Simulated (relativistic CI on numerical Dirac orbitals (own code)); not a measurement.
```
atom Ru  Z=44  charge=5  electrons=39
nucleus A=102  rms_radius_fm=4.4809
hamiltonian dirac-coulomb  breit=on  qed=on  c_scale=1
orbitals kli  potential=per-configuration
slater_scale 0.7
correlation none
mixing on
configurations
  [Kr] 4d3
  [He] 2s2 2p5 3s2 3p6 3d10 4s2 4p6 4d4
end
absorption L2,3 T=80 lorentz=1.6 gauss=0.5
crystal_field D3d 10Dq=25550 Dsigma=790 Dtau=70
```

Multiplet model: relativistic Dirac–Coulomb–Breit theory, one configuration a step, Slater integrals scaled by 0.7, 80 K, Voigt broadening (Lorentzian 1.6 eV, Gaussian 0.5 eV full widths), computed with a radial Dirac CI code.

The L₂,₃ X-ray absorption spectrum that results:

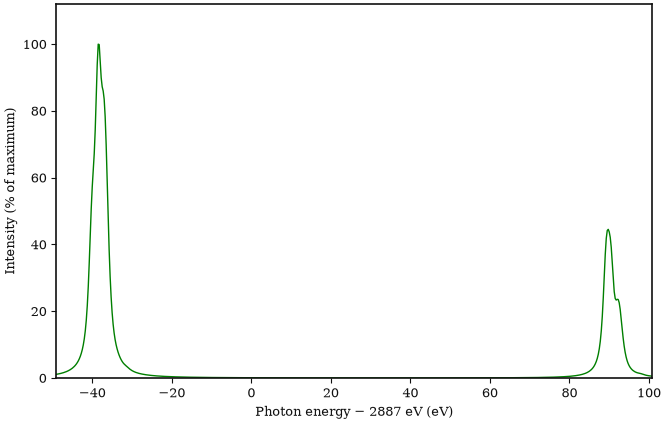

The main maxima lie at 2848.6 eV (100) and 2976.7 eV (45), heights in % of the largest; the centroid is at 2887.0 eV. The lower edge holds 0.70 of the intensity (branching ratio, edges parted at 2917 eV), and the core spin-orbit splitting of the orbitals is 133 eV. The ground state has S = 1.49.

Limits of the model: free-ion energies, so absolute edge positions are off by a few eV from solids.
